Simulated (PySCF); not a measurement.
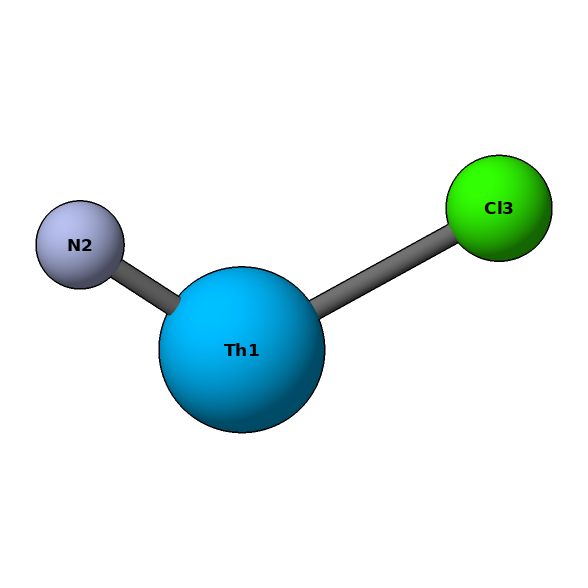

The questions are on atomic polar tensor charges. Charge 0, singlet. The computed structure is the end point of a PBE0/RSC97/def2-SVP with core potentials optimisation. Level of theory: RKS-based PBE0, Th Stuttgart RSC 1997 with ECP60, N def2-SVP, Cl def2-SVP; scalar-relativistic core potentials; density fitting (PySCF 2.14.0).

List the atomic polar tensor charges.

```json
{"atom": "Th1", "value (e)": "1.73"}
{"atom": "N2", "value (e)": "−1.05"}
{"atom": "Cl3", "value (e)": "−0.68"}
```

The search tried a few shapes and spins; others may lie lower.

Timing: the PySCF run behind this (3 atoms in its input) took 42 s of wall time on 4 threads (processor not recorded).
